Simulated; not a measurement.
## Molecular dynamics, with input and output: AlNH6 (part 1 of 4)

- system: AlNH6
- method: RKS PBE0-D4/def2-SVP

It belongs to a series of runs on one base structure; here: dynamics from the highest image of the converged band. Figures and captions count atoms from 1; the log counts them from 0 in places.

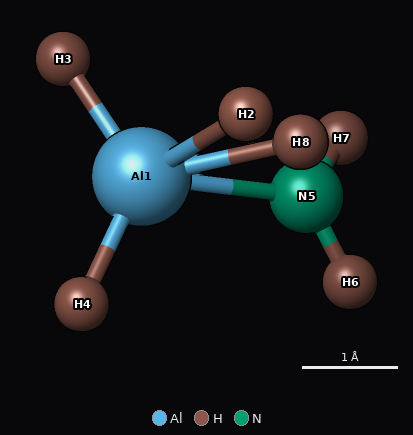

*The starting structure (ball-and-stick view, seen at a tilt; atoms are numbered from 1 in the order of the input). Sticks mark near contacts.*

## Results in brief

| quantity | value |
| --- | --- |
| outcome | finished |
| mean temperature over the second half | 779 K |
| trajectory | 200 steps, 100 fs |
| ensemble | nve |
| temperature in the input | 100.0 K |
| time step | 0.5 fs |
| potential energy (last step) | −8175.9055 eV |
| mean-field energy (last step) | −8175.8503 eV |
| largest force (length of the vector) (last step) | 1.325 eV/Å |
| hardware | 1 thread of Arm Neoverse V2, 24 GiB of memory available, shared host |
| wall time | 4.1 min |
| peak memory | 0.094 GiB |

So short a trajectory is not equilibrated.

## Input file
```yaml
crystal:
  periodic: [false, false, false]
  atoms:
    - { symbol: Al, position_ang: [0.014296, -0.348461, -0.039613] }
    - { symbol: H, position_ang: [-0.274223, 0.043459, 1.728876] }
    - { symbol: H, position_ang: [1.392478, 0.335239, -0.431722] }
    - { symbol: H, position_ang: [-1.366714, -0.12209, -0.789722] }
    - { symbol: "N", position_ang: [0.181792, -2.052262, 0.799104] }
    - { symbol: H, position_ang: [-0.546086, -2.760258, 0.737934] }
    - { symbol: H, position_ang: [1.077782, -2.507057, 0.958225] }
    - { symbol: H, position_ang: [-0.111327, -0.934671, 1.659617] }
basis:
  gaussian: { orbitals: def2-SVP }
hamiltonian:
  xc: pbe0
  dispersion: d4
md:
  timestep: 0.5
  n_steps: 200
  ensemble: nve
  temperature: 100.0
  initial_velocities: maxwell_boltzmann
  seed: 3984
```

Command:
```bash
dft run input.yaml --threads 1 --pin off --max-ram 2048MiB --backend cpu --events-out ev --progress --plain --runs-dir out
```

## What the program printed
```
Engine: dft, aarch64-unknown-linux-gnu
Functional definition: PBE0
  parameter a = 0.25
  parameter kappa = 0.804
  parameter beta = 0.06672455060314922
  exchange = (1 - a)*pbe_x(kappa = kappa, mu = beta*pi^2/3) + a*exact_x
  correlation = pbe_c(beta = beta)
662 factors; integrals over basis functions are off by at most 3.4e-4 eV
mean field evaluation 1: about -8170.6102 eV, gradient 4.8e1 eV
mean field evaluation 2: about -8163.2197 eV, gradient 7.2e1 eV
mean field evaluation 4: about -8175.3757 eV, gradient 6.6e-1 eV
mean field evaluation 8: about -8175.3773 eV, gradient 2.5e-3 eV
mean field -8175.37732490 eV, -300.4395752203 hartree, gradient 5.7e-5 eV, S^2 0.000000; 0 other end points of the search recorded, 0 dependent functions left out
the calculation of the forces begins
reference -8175.37735322 eV, -300.4395762611 hartree; 13, 13 occupied and 49, 49 virtual orbitals, 662 factors
md step     0: t =     0.00 fs  T =   100.0 K  F+E_penalty+E_count = -8175.45802218 eV  E_kin = 0.077556 eV  conserved = -8175.38046618 eV  (20 SCF iters)
these checks for a lower state are left out or cut short: starts, cluster_reference, orbital_swaps, neighbouring_geometries, increment
662 factors; integrals over basis functions are off by at most 3.5e-4 eV
mean field evaluation 16: about -8175.3754 eV, gradient 5.8e-6 eV
mean field -8175.37539204 eV, -300.4395041889 hartree, gradient 1.0e-5 eV, S^2 0.000000; 0 other end points of the search recorded, 0 dependent functions left out
the calculation of the forces begins
reference -8175.37542038 eV, -300.4395052303 hartree; 13, 13 occupied and 49, 49 virtual orbitals, 662 factors
md step     1: t =     0.50 fs  T =    97.7 K  F+E_penalty+E_count = -8175.45618701 eV  E_kin = 0.075765 eV  conserved = -8175.38042166 eV  (22 SCF iters)
[... from here on the SCF iterations and repeated set-up lines of each step are left out, up to the last step ...]
md step     2: t =     1.00 fs  T =    91.8 K  F+E_penalty+E_count = -8175.45149653 eV  E_kin = 0.071171 eV  conserved = -8175.38032544 eV  (22 SCF iters)
md step     3: t =     1.50 fs  T =    84.1 K  F+E_penalty+E_count = -8175.44543216 eV  E_kin = 0.065215 eV  conserved = -8175.38021759 eV  (20 SCF iters)
md step     4: t =     2.00 fs  T =    76.8 K  F+E_penalty+E_count = -8175.43967742 eV  E_kin = 0.059542 eV  conserved = -8175.38013563 eV  (20 SCF iters)
md step     5: t =     2.50 fs  T =    71.5 K  F+E_penalty+E_count = -8175.43552063 eV  E_kin = 0.055416 eV  conserved = -8175.38010433 eV  (20 SCF iters)
md step     6: t =     3.00 fs  T =    68.8 K  F+E_penalty+E_count = -8175.43345905 eV  E_kin = 0.053329 eV  conserved = -8175.38013047 eV  (20 SCF iters)
md step     7: t =     3.50 fs  T =    68.2 K  F+E_penalty+E_count = -8175.43309022 eV  E_kin = 0.052889 eV  conserved = -8175.38020165 eV  (20 SCF iters)
md step     8: t =     4.00 fs  T =    68.4 K  F+E_penalty+E_count = -8175.43331125 eV  E_kin = 0.053022 eV  conserved = -8175.38028891 eV  (20 SCF iters)
md step     9: t =     4.50 fs  T =    67.6 K  F+E_penalty+E_count = -8175.43278448 eV  E_kin = 0.052431 eV  conserved = -8175.38035338 eV  (22 SCF iters)
md step    10: t =     5.00 fs  T =    64.7 K  F+E_penalty+E_count = -8175.43054839 eV  E_kin = 0.050188 eV  conserved = -8175.38036041 eV  (22 SCF iters)
md step    11: t =     5.50 fs  T =    59.6 K  F+E_penalty+E_count = -8175.42654417 eV  E_kin = 0.046246 eV  conserved = -8175.38029847 eV  (22 SCF iters)
md step    12: t =     6.00 fs  T =    53.6 K  F+E_penalty+E_count = -8175.42176867 eV  E_kin = 0.041575 eV  conserved = -8175.38019356 eV  (21 SCF iters)
md step    13: t =     6.50 fs  T =    48.7 K  F+E_penalty+E_count = -8175.41785931 eV  E_kin = 0.037758 eV  conserved = -8175.38010165 eV  (21 SCF iters)
md step    14: t =     7.00 fs  T =    46.6 K  F+E_penalty+E_count = -8175.41623128 eV  E_kin = 0.036153 eV  conserved = -8175.38007837 eV  (21 SCF iters)
md step    15: t =     7.50 fs  T =    47.8 K  F+E_penalty+E_count = -8175.41723847 eV  E_kin = 0.037097 eV  conserved = -8175.38014100 eV  (21 SCF iters)
md step    16: t =     8.00 fs  T =    51.1 K  F+E_penalty+E_count = -8175.41991523 eV  E_kin = 0.039660 eV  conserved = -8175.38025535 eV  (21 SCF iters)
md step    17: t =     8.50 fs  T =    54.3 K  F+E_penalty+E_count = -8175.42249316 eV  E_kin = 0.042135 eV  conserved = -8175.38035845 eV  (22 SCF iters)
md step    18: t =     9.00 fs  T =    55.4 K  F+E_penalty+E_count = -8175.42335782 eV  E_kin = 0.042960 eV  conserved = -8175.38039819 eV  (22 SCF iters)
md step    19: t =     9.50 fs  T =    53.5 K  F+E_penalty+E_count = -8175.42185747 eV  E_kin = 0.041499 eV  conserved = -8175.38035897 eV  (21 SCF iters)
md step    20: t =    10.00 fs  T =    49.4 K  F+E_penalty+E_count = -8175.41856602 eV  E_kin = 0.038305 eV  conserved = -8175.38026146 eV  (22 SCF iters)
md step    21: t =    10.50 fs  T =    44.9 K  F+E_penalty+E_count = -8175.41498338 eV  E_kin = 0.034838 eV  conserved = -8175.38014555 eV  (22 SCF iters)
md step    22: t =    11.00 fs  T =    42.4 K  F+E_penalty+E_count = -8175.41292159 eV  E_kin = 0.032870 eV  conserved = -8175.38005136 eV  (22 SCF iters)
md step    23: t =    11.50 fs  T =    43.7 K  F+E_penalty+E_count = -8175.41387110 eV  E_kin = 0.033864 eV  conserved = -8175.38000666 eV  (22 SCF iters)
md step    24: t =    12.00 fs  T =    49.7 K  F+E_penalty+E_count = -8175.41855437 eV  E_kin = 0.038533 eV  conserved = -8175.38002131 eV  (22 SCF iters)
md step    25: t =    12.50 fs  T =    60.2 K  F+E_penalty+E_count = -8175.42676548 eV  E_kin = 0.046679 eV  conserved = -8175.38008619 eV  (22 SCF iters)
md step    26: t =    13.00 fs  T =    73.9 K  F+E_penalty+E_count = -8175.43751826 eV  E_kin = 0.057343 eV  conserved = -8175.38017498 eV  (22 SCF iters)
md step    27: t =    13.50 fs  T =    89.2 K  F+E_penalty+E_count = -8175.44946844 eV  E_kin = 0.069218 eV  conserved = -8175.38025030 eV  (22 SCF iters)
md step    28: t =    14.00 fs  T =   104.7 K  F+E_penalty+E_count = -8175.46150461 eV  E_kin = 0.081229 eV  conserved = -8175.38027581 eV  (22 SCF iters)
md step    29: t =    14.50 fs  T =   120.0 K  F+E_penalty+E_count = -8175.47330635 eV  E_kin = 0.093072 eV  conserved = -8175.38023418 eV  (22 SCF iters)
md step    30: t =    15.00 fs  T =   136.0 K  F+E_penalty+E_count = -8175.48559226 eV  E_kin = 0.105450 eV  conserved = -8175.38014248 eV  (22 SCF iters)
md step    31: t =    15.50 fs  T =   154.4 K  F+E_penalty+E_count = -8175.49983496 eV  E_kin = 0.119784 eV  conserved = -8175.38005114 eV  (22 SCF iters)
md step    32: t =    16.00 fs  T =   177.2 K  F+E_penalty+E_count = -8175.51747963 eV  E_kin = 0.137461 eV  conserved = -8175.38001817 eV  (22 SCF iters)
md step    33: t =    16.50 fs  T =   205.0 K  F+E_penalty+E_count = -8175.53906430 eV  E_kin = 0.158993 eV  conserved = -8175.38007151 eV  (21 SCF iters)
md step    34: t =    17.00 fs  T =   236.7 K  F+E_penalty+E_count = -8175.56380171 eV  E_kin = 0.183613 eV  conserved = -8175.38018831 eV  (21 SCF iters)
md step    35: t =    17.50 fs  T =   270.3 K  F+E_penalty+E_count = -8175.58992081 eV  E_kin = 0.209610 eV  conserved = -8175.38031066 eV  (21 SCF iters)
md step    36: t =    18.00 fs  T =   303.2 K  F+E_penalty+E_count = -8175.61554370 eV  E_kin = 0.235161 eV  conserved = -8175.38038284 eV  (21 SCF iters)
md step    37: t =    18.50 fs  T =   334.2 K  F+E_penalty+E_count = -8175.63954399 eV  E_kin = 0.259163 eV  conserved = -8175.38038105 eV  (21 SCF iters)
md step    38: t =    19.00 fs  T =   363.1 K  F+E_penalty+E_count = -8175.66193123 eV  E_kin = 0.281613 eV  conserved = -8175.38031846 eV  (21 SCF iters, 3 dispersion substeps)
md step    39: t =    19.50 fs  T =   391.2 K  F+E_penalty+E_count = -8175.68366774 eV  E_kin = 0.303437 eV  conserved = -8175.38023105 eV  (22 SCF iters, 3 dispersion substeps)
md step    40: t =    20.00 fs  T =   420.3 K  F+E_penalty+E_count = -8175.70612216 eV  E_kin = 0.325964 eV  conserved = -8175.38015808 eV  (21 SCF iters, 3 dispersion substeps)
md step    41: t =    20.50 fs  T =   451.7 K  F+E_penalty+E_count = -8175.73045211 eV  E_kin = 0.350323 eV  conserved = -8175.38012862 eV  (21 SCF iters, 3 dispersion substeps)
md step    42: t =    21.00 fs  T =   486.1 K  F+E_penalty+E_count = -8175.75713617 eV  E_kin = 0.376981 eV  conserved = -8175.38015556 eV  (21 SCF iters, 3 dispersion substeps)
md step    43: t =    21.50 fs  T =   522.9 K  F+E_penalty+E_count = -8175.78576588 eV  E_kin = 0.405532 eV  conserved = -8175.38023350 eV  (21 SCF iters, 3 dispersion substeps)
md step    44: t =    22.00 fs  T =   560.6 K  F+E_penalty+E_count = -8175.81513205 eV  E_kin = 0.434792 eV  conserved = -8175.38034023 eV  (21 SCF iters, 3 dispersion substeps)
md step    45: t =    22.50 fs  T =   597.2 K  F+E_penalty+E_count = -8175.84358437 eV  E_kin = 0.463144 eV  conserved = -8175.38044050 eV  (21 SCF iters, 3 dispersion substeps)
md step    46: t =    23.00 fs  T =   630.6 K  F+E_penalty+E_count = -8175.86958770 eV  E_kin = 0.489091 eV  conserved = -8175.38049713 eV  (21 SCF iters, 3 dispersion substeps)
md step    47: t =    23.50 fs  T =   659.9 K  F+E_penalty+E_count = -8175.89230203 eV  E_kin = 0.511816 eV  conserved = -8175.38048611 eV  (21 SCF iters, 3 dispersion substeps)
md step    48: t =    24.00 fs  T =   685.3 K  F+E_penalty+E_count = -8175.91193439 eV  E_kin = 0.531520 eV  conserved = -8175.38041413 eV  (22 SCF iters, 3 dispersion substeps)
md step    49: t =    24.50 fs  T =   708.3 K  F+E_penalty+E_count = -8175.92961466 eV  E_kin = 0.549293 eV  conserved = -8175.38032214 eV  (22 SCF iters, 3 dispersion substeps)
md step    50: t =    25.00 fs  T =   730.4 K  F+E_penalty+E_count = -8175.94675543 eV  E_kin = 0.566489 eV  conserved = -8175.38026646 eV  (22 SCF iters, 3 dispersion substeps)
md step    51: t =    25.50 fs  T =   752.9 K  F+E_penalty+E_count = -8175.96419705 eV  E_kin = 0.583914 eV  conserved = -8175.38028331 eV  (22 SCF iters, 3 dispersion substeps)
md step    52: t =    26.00 fs  T =   775.3 K  F+E_penalty+E_count = -8175.98166559 eV  E_kin = 0.601302 eV  conserved = -8175.38036314 eV  (22 SCF iters, 3 dispersion substeps)
md step    53: t =    26.50 fs  T =   796.1 K  F+E_penalty+E_count = -8175.99791619 eV  E_kin = 0.617458 eV  conserved = -8175.38045774 eV  (21 SCF iters, 3 dispersion substeps)
md step    54: t =    27.00 fs  T =   813.5 K  F+E_penalty+E_count = -8176.01146089 eV  E_kin = 0.630948 eV  conserved = -8175.38051311 eV  (21 SCF iters, 3 dispersion substeps)
md step    55: t =    27.50 fs  T =   826.4 K  F+E_penalty+E_count = -8176.02139412 eV  E_kin = 0.640893 eV  conserved = -8175.38050147 eV  (21 SCF iters, 3 dispersion substeps)
md step    56: t =    28.00 fs  T =   834.8 K  F+E_penalty+E_count = -8176.02783603 eV  E_kin = 0.647406 eV  conserved = -8175.38043045 eV  (21 SCF iters, 3 dispersion substeps)
md step    57: t =    28.50 fs  T =   840.0 K  F+E_penalty+E_count = -8176.03183628 eV  E_kin = 0.651505 eV  conserved = -8175.38033159 eV  (21 SCF iters, 3 dispersion substeps)
md step    58: t =    29.00 fs  T =   844.1 K  F+E_penalty+E_count = -8176.03489808 eV  E_kin = 0.654656 eV  conserved = -8175.38024174 eV  (21 SCF iters, 3 dispersion substeps)
md step    59: t =    29.50 fs  T =   848.7 K  F+E_penalty+E_count = -8176.03840180 eV  E_kin = 0.658213 eV  conserved = -8175.38018914 eV  (22 SCF iters, 3 dispersion substeps)
md step    60: t =    30.00 fs  T =   854.8 K  F+E_penalty+E_count = -8176.04315079 eV  E_kin = 0.662963 eV  conserved = -8175.38018756 eV  (22 SCF iters, 3 dispersion substeps)
md step    61: t =    30.50 fs  T =   862.5 K  F+E_penalty+E_count = -8176.04914919 eV  E_kin = 0.668915 eV  conserved = -8175.38023436 eV  (22 SCF iters, 3 dispersion substeps)
md step    62: t =    31.00 fs  T =   870.8 K  F+E_penalty+E_count = -8176.05564247 eV  E_kin = 0.675331 eV  conserved = -8175.38031182 eV  (22 SCF iters, 3 dispersion substeps)
md step    63: t =    31.50 fs  T =   878.1 K  F+E_penalty+E_count = -8176.06140382 eV  E_kin = 0.681014 eV  conserved = -8175.38039028 eV  (22 SCF iters, 3 dispersion substeps)
md step    64: t =    32.00 fs  T =   882.9 K  F+E_penalty+E_count = -8176.06520755 eV  E_kin = 0.684772 eV  conserved = -8175.38043583 eV  (22 SCF iters, 3 dispersion substeps)
md step    65: t =    32.50 fs  T =   884.4 K  F+E_penalty+E_count = -8176.06635713 eV  E_kin = 0.685933 eV  conserved = -8175.38042414 eV  (22 SCF iters, 3 dispersion substeps)
md step    66: t =    33.00 fs  T =   882.8 K  F+E_penalty+E_count = -8176.06504932 eV  E_kin = 0.684693 eV  conserved = -8175.38035622 eV  (21 SCF iters, 3 dispersion substeps)
md step    67: t =    33.50 fs  T =   879.5 K  F+E_penalty+E_count = -8176.06234025 eV  E_kin = 0.682076 eV  conserved = -8175.38026473 eV  (22 SCF iters, 3 dispersion substeps)
md step    68: t =    34.00 fs  T =   876.1 K  F+E_penalty+E_count = -8176.05963159 eV  E_kin = 0.679431 eV  conserved = -8175.38020047 eV  (22 SCF iters, 3 dispersion substeps)
md step    69: t =    34.50 fs  T =   873.8 K  F+E_penalty+E_count = -8176.05789796 eV  E_kin = 0.677697 eV  conserved = -8175.38020090 eV  (22 SCF iters, 3 dispersion substeps)
md step    70: t =    35.00 fs  T =   872.7 K  F+E_penalty+E_count = -8176.05712492 eV  E_kin = 0.676861 eV  conserved = -8175.38026370 eV  (22 SCF iters, 3 dispersion substeps)
md step    71: t =    35.50 fs  T =   871.6 K  F+E_penalty+E_count = -8176.05634588 eV  E_kin = 0.675998 eV  conserved = -8175.38034786 eV  (22 SCF iters, 3 dispersion substeps)
md step    72: t =    36.00 fs  T =   868.9 K  F+E_penalty+E_count = -8176.05425873 eV  E_kin = 0.673856 eV  conserved = -8175.38040235 eV  (22 SCF iters, 3 dispersion substeps)
md step    73: t =    36.50 fs  T =   863.4 K  F+E_penalty+E_count = -8176.05000324 eV  E_kin = 0.669606 eV  conserved = -8175.38039728 eV  (21 SCF iters, 3 dispersion substeps)
md step    74: t =    37.00 fs  T =   855.2 K  F+E_penalty+E_count = -8176.04362966 eV  E_kin = 0.663293 eV  conserved = -8175.38033628 eV  (22 SCF iters, 3 dispersion substeps)
md step    75: t =    37.50 fs  T =   845.6 K  F+E_penalty+E_count = -8176.03606393 eV  E_kin = 0.655817 eV  conserved = -8175.38024685 eV  (22 SCF iters, 3 dispersion substeps)
md step    76: t =    38.00 fs  T =   836.2 K  F+E_penalty+E_count = -8176.02869436 eV  E_kin = 0.648532 eV  conserved = -8175.38016280 eV  (22 SCF iters, 3 dispersion substeps)
md step    77: t =    38.50 fs  T =   828.7 K  F+E_penalty+E_count = -8176.02284065 eV  E_kin = 0.642729 eV  conserved = -8175.38011138 eV  (22 SCF iters, 3 dispersion substeps)
md step    78: t =    39.00 fs  T =   824.2 K  F+E_penalty+E_count = -8176.01931787 eV  E_kin = 0.639211 eV  conserved = -8175.38010678 eV  (22 SCF iters, 3 dispersion substeps)
md step    79: t =    39.50 fs  T =   822.7 K  F+E_penalty+E_count = -8176.01820404 eV  E_kin = 0.638055 eV  conserved = -8175.38014912 eV  (22 SCF iters, 3 dispersion substeps)
md step    80: t =    40.00 fs  T =   823.4 K  F+E_penalty+E_count = -8176.01883976 eV  E_kin = 0.638616 eV  conserved = -8175.38022406 eV  (22 SCF iters, 3 dispersion substeps)
md step    81: t =    40.50 fs  T =   824.9 K  F+E_penalty+E_count = -8176.02005746 eV  E_kin = 0.639752 eV  conserved = -8175.38030569 eV  (22 SCF iters, 3 dispersion substeps)
md step    82: t =    41.00 fs  T =   825.5 K  F+E_penalty+E_count = -8176.02059839 eV  E_kin = 0.640237 eV  conserved = -8175.38036183 eV  (22 SCF iters, 3 dispersion substeps)
md step    83: t =    41.50 fs  T =   824.2 K  F+E_penalty+E_count = -8176.01961475 eV  E_kin = 0.639248 eV  conserved = -8175.38036655 eV  (22 SCF iters, 3 dispersion substeps)
md step    84: t =    42.00 fs  T =   821.0 K  F+E_penalty+E_count = -8176.01706091 eV  E_kin = 0.636746 eV  conserved = -8175.38031530 eV  (22 SCF iters, 3 dispersion substeps)
md step    85: t =    42.50 fs  T =   816.8 K  F+E_penalty+E_count = -8176.01374445 eV  E_kin = 0.633511 eV  conserved = -8175.38023385 eV  (22 SCF iters, 3 dispersion substeps)
md step    86: t =    43.00 fs  T =   813.3 K  F+E_penalty+E_count = -8176.01092021 eV  E_kin = 0.630752 eV  conserved = -8175.38016835 eV  (22 SCF iters, 3 dispersion substeps)
md step    87: t =    43.50 fs  T =   811.6 K  F+E_penalty+E_count = -8176.00958767 eV  E_kin = 0.629430 eV  conserved = -8175.38015760 eV  (22 SCF iters, 3 dispersion substeps)
md step    88: t =    44.00 fs  T =   811.9 K  F+E_penalty+E_count = -8176.00990838 eV  E_kin = 0.629702 eV  conserved = -8175.38020621 eV  (22 SCF iters, 3 dispersion substeps)
md step    89: t =    44.50 fs  T =   813.4 K  F+E_penalty+E_count = -8176.01113855 eV  E_kin = 0.630857 eV  conserved = -8175.38028142 eV  (22 SCF iters, 3 dispersion substeps)
md step    90: t =    45.00 fs  T =   814.6 K  F+E_penalty+E_count = -8176.01211954 eV  E_kin = 0.631782 eV  conserved = -8175.38033737 eV  (22 SCF iters, 3 dispersion substeps)
md step    91: t =    45.50 fs  T =   814.4 K  F+E_penalty+E_count = -8176.01197316 eV  E_kin = 0.631628 eV  conserved = -8175.38034490 eV  (22 SCF iters, 3 dispersion substeps)
md step    92: t =    46.00 fs  T =   812.6 K  F+E_penalty+E_count = -8176.01055685 eV  E_kin = 0.630252 eV  conserved = -8175.38030462 eV  (22 SCF iters, 3 dispersion substeps)
md step    93: t =    46.50 fs  T =   810.0 K  F+E_penalty+E_count = -8176.00847200 eV  E_kin = 0.628233 eV  conserved = -8175.38023927 eV  (22 SCF iters, 3 dispersion substeps)
md step    94: t =    47.00 fs  T =   807.9 K  F+E_penalty+E_count = -8176.00672518 eV  E_kin = 0.626548 eV  conserved = -8175.38017757 eV  (22 SCF iters, 3 dispersion substeps)
md step    95: t =    47.50 fs  T =   807.3 K  F+E_penalty+E_count = -8176.00628136 eV  E_kin = 0.626139 eV  conserved = -8175.38014200 eV  (22 SCF iters, 3 dispersion substeps)
md step    96: t =    48.00 fs  T =   809.2 K  F+E_penalty+E_count = -8176.00770248 eV  E_kin = 0.627558 eV  conserved = -8175.38014412 eV  (22 SCF iters, 3 dispersion substeps)
md step    97: t =    48.50 fs  T =   813.3 K  F+E_penalty+E_count = -8176.01095663 eV  E_kin = 0.630772 eV  conserved = -8175.38018419 eV  (22 SCF iters, 3 dispersion substeps)
md step    98: t =    49.00 fs  T =   819.0 K  F+E_penalty+E_count = -8176.01541305 eV  E_kin = 0.635162 eV  conserved = -8175.38025148 eV  (22 SCF iters, 3 dispersion substeps)
md step    99: t =    49.50 fs  T =   824.8 K  F+E_penalty+E_count = -8176.02001762 eV  E_kin = 0.639692 eV  conserved = -8175.38032527 eV  (22 SCF iters, 3 dispersion substeps)
```
